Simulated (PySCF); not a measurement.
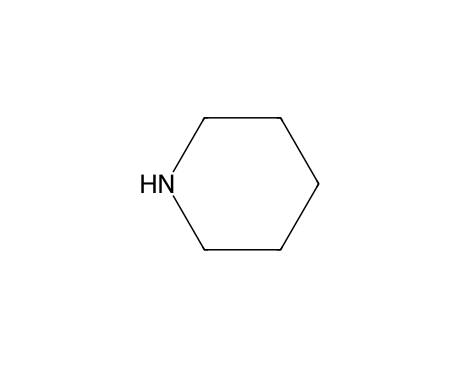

The computed structure is the end point of a GFN2-xTB optimisation. No frequency run is at hand to confirm it as a minimum. Level of theory: ωB97X-D/def2-SVPD, gas phase (PySCF 2.14.0). Excitations: vertical, linear response.

Predict the main results.

The species is C5H11N (`C1CCNCC1`).
- dipole moment: 1.27 D
- HOMO energy (Kohn–Sham orbital): −8.06 eV
- LUMO energy (Kohn–Sham orbital): 2.45 eV
- HOMO–LUMO gap: 10.51 eV
- mean static polarisability: 65.4 bohr³
- lowest vertical singlet excitation: 6.24 eV
- its oscillator strength: 0.009
- brightest of the 8 lowest singlets: 7.23 eV
- its oscillator strength: 0.03

The TDDFT wB97X-D/def2-SVPD run behind this (17 atoms in its input) took 33 s of wall time on one thread (processor not recorded).
